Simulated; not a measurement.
**FH$_{5}$N$_{2}$OSi (SMILES N[Si](N)(O)F): density, localisation and related maps**

The calculation's input:

```
crystal:
  periodic: [false, false, false]
  atoms:
    - {symbol: N, position_ang: [-0.415753, 1.495419, -0.024829]}
    - {symbol: Si, position_ang: [0.063393, -0.096398, -0.298275]}
    - {symbol: N, position_ang: [-0.488663, -1.065147, 0.977805]}
    - {symbol: O, position_ang: [1.670979, 0.022602, -0.585141]}
    - {symbol: F, position_ang: [-0.553869, -0.827115, -1.586609]}
    - {symbol: H, position_ang: [-1.328326, 1.723125, 0.327296]}
    - {symbol: H, position_ang: [0.046591, 2.271965, -0.464079]}
    - {symbol: H, position_ang: [-0.741180, -2.027080, 0.831054]}
    - {symbol: H, position_ang: [-0.238858, -0.873712, 1.932481]}
    - {symbol: H, position_ang: [2.068785, -0.674859, -1.106904]}
basis:
  gaussian: {orbitals: def2-TZVPP}
hamiltonian: {xc: pbe0, dispersion: d4}
output: {orbitals: {seedname: orbitals}}
```

Command:

```sh
dft run in.yaml --threads 4 --pin off --events-out ev --progress --plain --max-ram 10444MiB
```

Geometry: PBE0-D4/def2-TZVP.

All numbers below come from RKS PBE0-D4/def2-TZVPP.

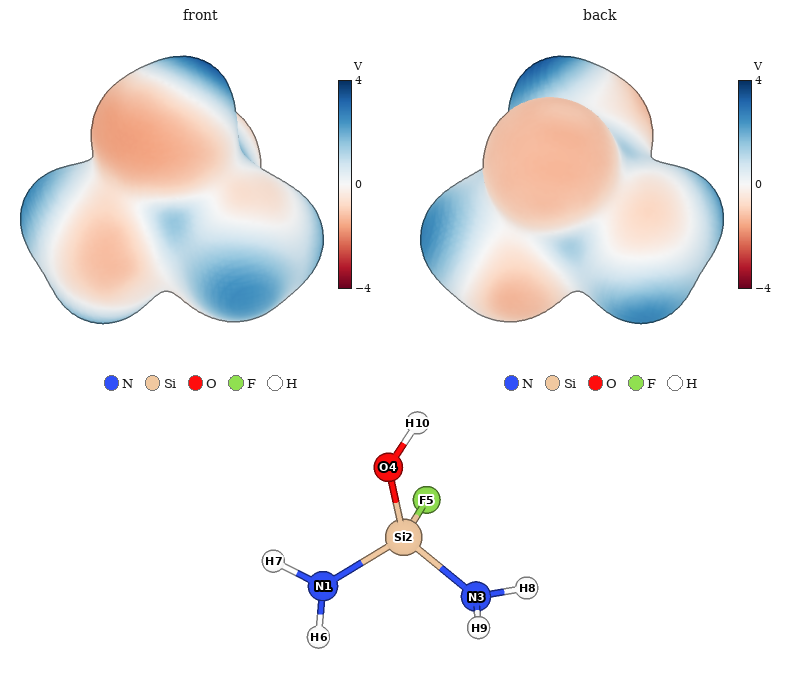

Figure 1. The electrostatic potential painted on the density surface at 0.004 e/bohr³, seen from the front and from behind; the colour scale runs from red (negative) to blue (positive). The bare structure is drawn below in the same view.

Question: Describe the electrostatic potential map.

Answer: The most negative region (about −1.6 V) lies over O4, the most positive (about +3.3 V) over H10. O4 is a likely acceptor of a hydrogen bond.

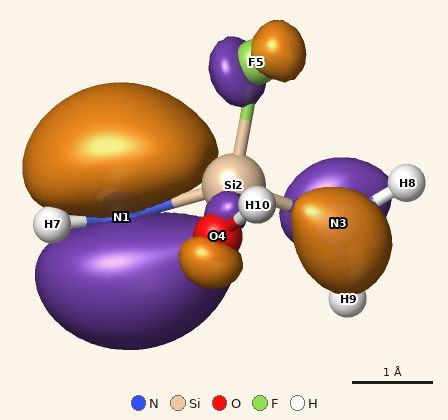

Figure 2. The HOMO−1 at ±0.1 Å⁻³ᐟ² (orange and purple are the two phases), seen from one side.

Question: Describe this orbital and give its energy.

Answer: Its weight (Hirshfeld) is mainly on N1 (about 65 %), Si2 (about 10 %) and N3 (about 5 %). Its energy is −7.77 eV.

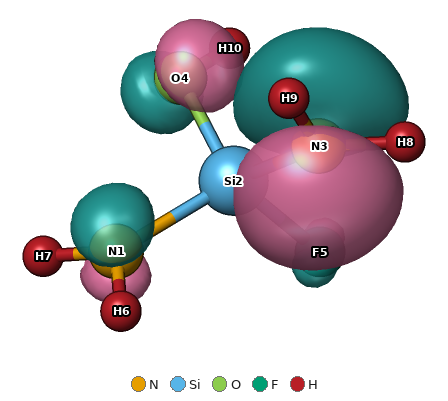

Figure 3. The HOMO at ±0.15 Å⁻³ᐟ² (teal and pink are the two phases), seen at an oblique angle.

Question: Where does this orbital lie, and at what energy?

Answer: Its weight (Hirshfeld) is mainly on N3 (about 60 %), O4 (about 10 %) and N1 (about 5 %). Its energy is −7.67 eV.

Timing: a run of the PBE0-D4/def2-TZVPP single point behind this (10 atoms in its input) needed 2.4 s of wall time on 4 threads of Arm Neoverse V1. The host was shared with other jobs. The program was a development build.
